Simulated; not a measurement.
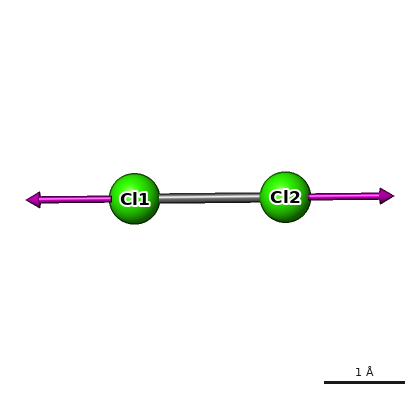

Arrows show the forces on the atoms, 0.5 Å of arrow for 1 eV/Å; forces under a tenth of the largest aren't drawn. Level of theory: ωB97M-V/def2-TZVPP.

**Along which bond is the force strongest?**

Cl1–Cl2, now 1.908 Å: the forces push its atoms apart, so a first step downhill lengthens it.

List the force components in the frame of the picture (x right, y up, z towards the viewer), in eV/Å.

```json
{"atom": "Cl1", "Fx": "−2.16", "Fy": "−0.02", "Fz": "−0.32"}
{"atom": "Cl2", "Fx": "2.16", "Fy": "0.02", "Fz": "0.32"}
```

Cost: the wB97M-V/def2-TZVPP run behind this (2 atoms in its input) took 0.95 s of wall time on 4 threads (processor not recorded). The program was a development build.
